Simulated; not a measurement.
**Geometry relaxation, with input and output: CH5GeNS2**

- system: CH5GeNS2
- method: RKS PBE0-D4/def2-SVP

Figures and captions count atoms from 1; the log counts them from 0 in places.

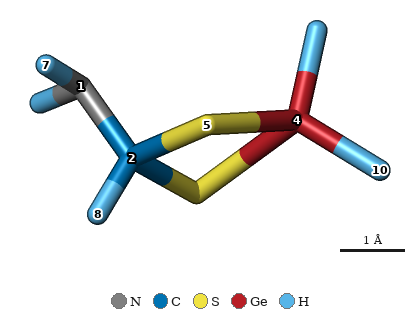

The starting structure (stick view, seen at a tilt; atoms are numbered from 1 in the order of the input). Sticks mark near contacts. Bond lengths as drawn: C–H 1.12 Å, C–N 1.44 Å, C–S 1.88 Å, Ge–H 1.55 to 1.56 Å, Ge–S 2.25 Å and H–N 1.03 Å.

**Input**
```yaml
crystal:
  periodic: [false, false, false]
  atoms:
    - { symbol: "N", position_ang: [-0.819605, 1.454985, 0.210615] }
    - { symbol: C, position_ang: [-0.87792, 0.023153, 0.300288] }
    - { symbol: S, position_ang: [-0.512304, -0.726077, -1.383628] }
    - { symbol: Ge, position_ang: [1.521701, -1.013829, -0.465106] }
    - { symbol: S, position_ang: [0.458651, -0.586838, 1.471653] }
    - { symbol: H, position_ang: [-1.530296, 1.803755, -0.44746] }
    - { symbol: H, position_ang: [-0.993191, 1.88074, 1.13169] }
    - { symbol: H, position_ang: [-1.837732, -0.426745, 0.64863] }
    - { symbol: H, position_ang: [2.61711, 0.007028, -0.887479] }
    - { symbol: H, position_ang: [2.056787, -2.467372, -0.576203] }
basis:
  gaussian: { orbitals: def2-SVP }
hamiltonian:
  xc: pbe0
  dispersion: d4
output:
  forces: true
relax:
  f_tol: 0.003
  max_steps: 120
```

Run on 1 thread of Arm Neoverse V1, 24 GiB of memory available, shared host.

Launched with:
```bash
dft run input.yaml --threads 1 --pin off --max-ram 2560MiB --backend cpu --events-out ev --progress --plain --runs-dir out
```

**What the program printed**
```
The last accepted step is kept in [file] (removed where the run ends without a failure and the disk answers)
Engine: dft, aarch64-unknown-linux-gnu
Functional definition: PBE0
  parameter a = 0.25
  parameter kappa = 0.804
  parameter beta = 0.06672455060314922
  exchange = (1 - a)*pbe_x(kappa = kappa, mu = beta*pi^2/3) + a*exact_x
  correlation = pbe_c(beta = beta)
1284 factors; integrals over basis functions are off by at most 3.3e-4 eV
mean field evaluation 1: about -80760.5580 eV, gradient 4.4e1 eV
mean field evaluation 2: about -80756.5132 eV, gradient 6.0e1 eV
mean field evaluation 4: about -80764.4546 eV, gradient 3.0e0 eV
mean field evaluation 8: about -80764.5047 eV, gradient 3.6e-2 eV
mean field evaluation 16: about -80764.5047 eV, gradient 1.4e-5 eV
mean field -80764.50468783 eV, -2968.0408031304 hartree, gradient 1.4e-5 eV, S^2 0.000000; 0 other end points of the search recorded, 0 dependent functions left out
the calculation of the forces begins
reference -80764.50471533 eV, -2968.0408041409 hartree; 41, 41 occupied and 80, 80 virtual orbitals, 1284 factors
relax step   1: F+E_penalty+E_count = -80764.78224673 eV  Δ(F+E_penalty+E_count) = +0.000e0 eV  max|allowed force component| = 5.266e-1 eV/Å  Δτ_max = 0.0000 Å  (27 SCF iters, accepted)
these checks for a lower state are left out or cut short: starts, cluster_reference, orbital_swaps, neighbouring_geometries, increment
1284 factors; integrals over basis functions are off by at most 3.2e-4 eV
mean field -80764.52649115 eV, -2968.0416043875 hartree, gradient 9.5e-6 eV, S^2 0.000000; 0 other end points of the search recorded, 0 dependent functions left out
the calculation of the forces begins
reference -80764.52651857 eV, -2968.0416053953 hartree; 41, 41 occupied and 80, 80 virtual orbitals, 1284 factors
relax step   2: F+E_penalty+E_count = -80764.80516415 eV  Δ(F+E_penalty+E_count) = -2.292e-2 eV  max|allowed force component| = 2.140e-1 eV/Å  Δτ_max = 0.0231 Å  (31 SCF iters, accepted)
these checks for a lower state are left out or cut short: starts, cluster_reference, orbital_swaps, neighbouring_geometries, increment
1284 factors; integrals over basis functions are off by at most 3.2e-4 eV
mean field -80764.52833463 eV, -2968.0416721342 hartree, gradient 9.0e-6 eV, S^2 0.000000; 0 other end points of the search recorded, 0 dependent functions left out
the calculation of the forces begins
reference -80764.52836196 eV, -2968.0416731387 hartree; 41, 41 occupied and 80, 80 virtual orbitals, 1284 factors
relax step   3: F+E_penalty+E_count = -80764.80753840 eV  Δ(F+E_penalty+E_count) = -2.374e-3 eV  max|allowed force component| = 4.532e-2 eV/Å  Δτ_max = 0.0149 Å  (30 SCF iters, accepted)
these checks for a lower state are left out or cut short: starts, cluster_reference, orbital_swaps, neighbouring_geometries, increment
1284 factors; integrals over basis functions are off by at most 3.2e-4 eV
mean field evaluation 32: about -80764.5288 eV, gradient 4.1e-1 eV
mean field -80764.52917591 eV, -2968.0417030505 hartree, gradient 2.1e-5 eV, S^2 0.000000; 0 other end points of the search recorded, 0 dependent functions left out
the calculation of the forces begins
reference -80764.52920326 eV, -2968.0417040558 hartree; 41, 41 occupied and 80, 80 virtual orbitals, 1284 factors
relax step   4: F+E_penalty+E_count = -80764.80824469 eV  Δ(F+E_penalty+E_count) = -7.063e-4 eV  max|allowed force component| = 2.541e-2 eV/Å  Δτ_max = 0.0062 Å  (24 SCF iters, accepted)
these checks for a lower state are left out or cut short: starts, cluster_reference, orbital_swaps, neighbouring_geometries, increment
1284 factors; integrals over basis functions are off by at most 3.2e-4 eV
mean field -80764.52928697 eV, -2968.0417071322 hartree, gradient 2.1e-5 eV, S^2 0.000000; 0 other end points of the search recorded, 0 dependent functions left out
the calculation of the forces begins
reference -80764.52931433 eV, -2968.0417081373 hartree; 41, 41 occupied and 80, 80 virtual orbitals, 1284 factors
relax step   5: F+E_penalty+E_count = -80764.80829097 eV  Δ(F+E_penalty+E_count) = -4.628e-5 eV  max|allowed force component| = 2.390e-2 eV/Å  Δτ_max = 0.0034 Å  (24 SCF iters, accepted)
these checks for a lower state are left out or cut short: starts, cluster_reference, orbital_swaps, neighbouring_geometries, increment
1284 factors; integrals over basis functions are off by at most 3.2e-4 eV
mean field -80764.52928811 eV, -2968.0417071740 hartree, gradient 2.5e-5 eV, S^2 0.000000; 0 other end points of the search recorded, 0 dependent functions left out
the calculation of the forces begins
reference -80764.52931547 eV, -2968.0417081792 hartree; 41, 41 occupied and 80, 80 virtual orbitals, 1284 factors
relax step   6: F+E_penalty+E_count = -80764.80830449 eV  Δ(F+E_penalty+E_count) = -1.352e-5 eV  max|allowed force component| = 3.358e-3 eV/Å  Δτ_max = 0.0009 Å  (21 SCF iters, accepted)
these checks for a lower state are left out or cut short: starts, cluster_reference, orbital_swaps, neighbouring_geometries, increment
1284 factors; integrals over basis functions are off by at most 3.2e-4 eV
mean field -80764.52928386 eV, -2968.0417070178 hartree, gradient 1.0e-5 eV, S^2 0.000000; 0 other end points of the search recorded, 0 dependent functions left out
the calculation of the forces begins
reference -80764.52931121 eV, -2968.0417080229 hartree; 41, 41 occupied and 80, 80 virtual orbitals, 1284 factors
relax step   7: F+E_penalty+E_count = -80764.80830570 eV  Δ(F+E_penalty+E_count) = -1.211e-6 eV  max|allowed force component| = 2.156e-3 eV/Å  Δτ_max = 0.0004 Å  (20 SCF iters, accepted)
1284 factors; integrals over basis functions are off by at most 3.2e-4 eV
mean field evaluation 64: about -80764.5293 eV, gradient 1.1e-3 eV
```

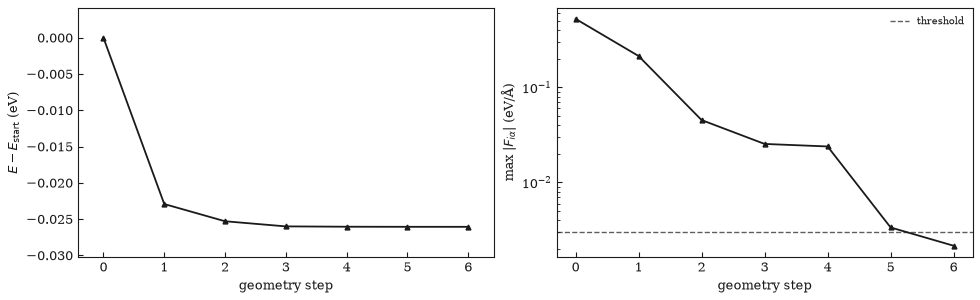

Progress of the relaxation, step by step (the first geometry is step 0 here and step 1 in the log).

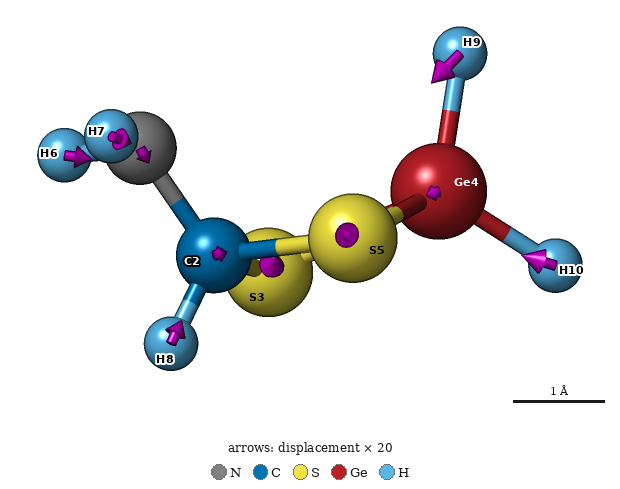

The starting structure with the displacements as pink arrows, magnified 20 times (ball-and-stick view, seen at a tilt). The two geometries are laid on each other by the best rigid fit. H9 moves most after the best rigid fit: 0.024 Å. Largest moves by element: H 0.024 Å, S 0.021 Å, N 0.010 Å, C 0.008 Å, Ge 0.008 Å. Among the contacts that change: C2–S3 1.879 → 1.857 Å, Ge4–S5 2.250 → 2.230 Å, Ge4–H9 1.556 → 1.540 Å, Ge4–H10 1.553 → 1.538 Å. After 6 geometry steps the energy has fallen by 0.026 eV. The largest force component goes from 0.53 to 0.0022 eV/Å. (Atoms are counted from 1 in the order of the input.)

```
mean field -80764.52928386 eV, -2968.0417070178 hartree, gradient 1.0e-5 eV, S^2 0.000000; 1 other end points of the search recorded, 0 dependent functions left out
the calculation of the forces begins
reference -80764.52931121 eV, -2968.0417080229 hartree; 41, 41 occupied and 80, 80 virtual orbitals, 1284 factors
Total energy: -80764.80833305 eV, -2968.0519618864 hartree
Atom 0 at    -0.820745     1.445050     0.211532 Å, force    -0.001997    -0.001298     0.000736 eV/Å
Atom 1 at    -0.870694     0.019779     0.298032 Å, force    -0.000471     0.002156     0.000064 eV/Å
Atom 2 at    -0.503490    -0.719038    -1.366070 Å, force    -0.000281    -0.000427    -0.000675 eV/Å
Atom 3 at     1.514468    -1.011068    -0.462828 Å, force     0.000601     0.000156    -0.000214 eV/Å
Atom 4 at     0.454812    -0.581643     1.451847 Å, force     0.000182    -0.000318     0.000736 eV/Å
Atom 5 at    -1.519200     1.792933    -0.444062 Å, force     0.000906    -0.000086    -0.000451 eV/Å
Atom 6 at    -0.986436     1.869391     1.123206 Å, force     0.001029    -0.000085    -0.000174 eV/Å
Atom 7 at    -1.824924    -0.420261     0.644009 Å, force     0.000216    -0.000158    -0.000083 eV/Å
Atom 8 at     2.594258     0.004455    -0.879561 Å, force    -0.000271    -0.000516     0.000119 eV/Å
Atom 9 at     2.045152    -2.450799    -0.573106 Å, force     0.000087     0.000576    -0.000057 eV/Å
Dipole moment:    -0.099871     0.130105     0.027582 e Å
```

**Trajectory as extended XYZ (Å, eV, eV/Å), 7 frames, from step=1 to step=7**
```
10
Properties=species:S:1:pos:R:3:forces:R:3 step=1 energy=-80764.78225
N    -0.8196    1.4550    0.2106   -0.3746  -0.0305   0.1291
C    -0.8779    0.0232    0.3003    0.0231  -0.0853  -0.0039
S    -0.5123   -0.7261   -1.3836    0.2213   0.1289   0.4831
Ge    1.5217   -1.0138   -0.4651   -0.0917   0.0065   0.0301
S     0.4587   -0.5868    1.4717   -0.1224   0.0799  -0.5266
H    -1.5303    1.8038   -0.4475    0.2916  -0.1507   0.2662
H    -0.9932    1.8807    1.1317    0.0737  -0.1817  -0.3742
H    -1.8377   -0.4267    0.6486    0.2634   0.1703  -0.0979
H     2.6171    0.0070   -0.8875   -0.2004  -0.1598   0.0761
H     2.0568   -2.4674   -0.5762   -0.0841   0.2224   0.0178
10
Properties=species:S:1:pos:R:3:forces:R:3 step=2 energy=-80764.80516
N    -0.8171    1.4486    0.2101   -0.1638  -0.0092   0.0561
C    -0.8782    0.0228    0.3004    0.2140  -0.1072  -0.0674
S    -0.5008   -0.7233   -1.3697   -0.0417   0.0592   0.1367
Ge    1.5187   -1.0144   -0.4641   -0.0547   0.0240   0.0174
S     0.4592   -0.5856    1.4534   -0.1181   0.0482  -0.0875
H    -1.5219    1.7956   -0.4437    0.0848  -0.0277   0.0609
H    -0.9886    1.8720    1.1243    0.0311  -0.0354  -0.0972
H    -1.8339   -0.4188    0.6470    0.0679   0.0447  -0.0253
H     2.5952    0.0070   -0.8800   -0.0137  -0.0260   0.0059
H     2.0506   -2.4552   -0.5747   -0.0058   0.0293   0.0005
10
Properties=species:S:1:pos:R:3:forces:R:3 step=3 energy=-80764.80754
N    -0.8153    1.4444    0.2097   -0.0162   0.0086   0.0051
C    -0.8666    0.0201    0.2966   -0.0191  -0.0306   0.0080
S    -0.5049   -0.7202   -1.3700    0.0038   0.0128   0.0453
Ge    1.5086   -1.0089   -0.4609    0.0453  -0.0213  -0.0144
S     0.4561   -0.5823    1.4559   -0.0249   0.0087  -0.0392
H    -1.5175    1.7897   -0.4429   -0.0014   0.0118  -0.0223
H    -0.9855    1.8660    1.1216    0.0121   0.0137   0.0174
H    -1.8199   -0.4201    0.6422   -0.0296   0.0018   0.0100
H     2.5866    0.0062   -0.8770    0.0202   0.0224  -0.0079
H     2.0415   -2.4461   -0.5721    0.0096  -0.0278  -0.0019
10
Properties=species:S:1:pos:R:3:forces:R:3 step=4 energy=-80764.80824
N    -0.8182    1.4453    0.2106   -0.0222   0.0081   0.0072
C    -0.8707    0.0205    0.2980    0.0249  -0.0254  -0.0072
S    -0.5039   -0.7204   -1.3659   -0.0096   0.0048   0.0006
Ge    1.5134   -1.0112   -0.4624    0.0115  -0.0021  -0.0038
S     0.4543   -0.5830    1.4521   -0.0081   0.0050   0.0049
H    -1.5188    1.7922   -0.4433    0.0050   0.0039  -0.0071
H    -0.9863    1.8686    1.1225    0.0082   0.0044   0.0022
H    -1.8248   -0.4189    0.6439   -0.0127   0.0019   0.0042
H     2.5919    0.0054   -0.8788    0.0036   0.0039  -0.0014
H     2.0464   -2.4497   -0.5736   -0.0005  -0.0045   0.0004
10
Properties=species:S:1:pos:R:3:forces:R:3 step=5 energy=-80764.80829
N    -0.8211    1.4452    0.2117   -0.0008  -0.0011   0.0001
C    -0.8704    0.0198    0.2980   -0.0006   0.0073  -0.0004
S    -0.5032   -0.7185   -1.3663    0.0075  -0.0020   0.0033
Ge    1.5153   -1.0113   -0.4631   -0.0239   0.0064   0.0078
S     0.4552   -0.5811    1.4518    0.0041  -0.0028  -0.0067
H    -1.5198    1.7928   -0.4438    0.0009  -0.0004  -0.0010
H    -0.9873    1.8693    1.1234    0.0014  -0.0005   0.0003
H    -1.8246   -0.4202    0.6439   -0.0010  -0.0035   0.0007
H     2.5947    0.0038   -0.8797    0.0073   0.0051  -0.0027
H     2.0444   -2.4510   -0.5728    0.0051  -0.0085  -0.0013
10
Properties=species:S:1:pos:R:3:forces:R:3 step=6 energy=-80764.80830
N    -0.8208    1.4452    0.2115   -0.0034  -0.0011   0.0012
C    -0.8706    0.0199    0.2980   -0.0002   0.0028  -0.0001
S    -0.5035   -0.7189   -1.3661    0.0013  -0.0008  -0.0006
Ge    1.5146   -1.0112   -0.4629   -0.0032   0.0013   0.0010
S     0.4548   -0.5815    1.4518    0.0014  -0.0008  -0.0002
H    -1.5194    1.7929   -0.4439    0.0016  -0.0003  -0.0007
H    -0.9868    1.8694    1.1232    0.0017  -0.0003  -0.0004
H    -1.8249   -0.4201    0.6440   -0.0001  -0.0006   0.0001
H     2.5945    0.0041   -0.8796    0.0007   0.0010  -0.0003
H     2.0452   -2.4508   -0.5731    0.0003  -0.0014   0.0000
10
Properties=species:S:1:pos:R:3:forces:R:3 step=7 energy=-80764.80831
N    -0.8207    1.4450    0.2115   -0.0020  -0.0013   0.0007
C    -0.8707    0.0198    0.2980   -0.0005   0.0022   0.0001
S    -0.5035   -0.7190   -1.3661   -0.0003  -0.0004  -0.0007
Ge    1.5145   -1.0111   -0.4628    0.0006   0.0002  -0.0002
S     0.4548   -0.5816    1.4518    0.0002  -0.0003   0.0007
H    -1.5192    1.7929   -0.4441    0.0009  -0.0001  -0.0005
H    -0.9864    1.8694    1.1232    0.0010  -0.0001  -0.0002
H    -1.8249   -0.4203    0.6440    0.0002  -0.0002  -0.0001
H     2.5943    0.0045   -0.8796   -0.0003  -0.0005   0.0001
H     2.0452   -2.4508   -0.5731    0.0001   0.0006  -0.0001
```

**Results in brief**

```tsv
quantity	value
outcome	converged
total energy	−80764.8083 eV
mean-field energy	−80764.5293 eV
largest force (length of the vector) at the end	0.002 eV/Å
wall time	65 s
peak memory	0.33 GiB
```
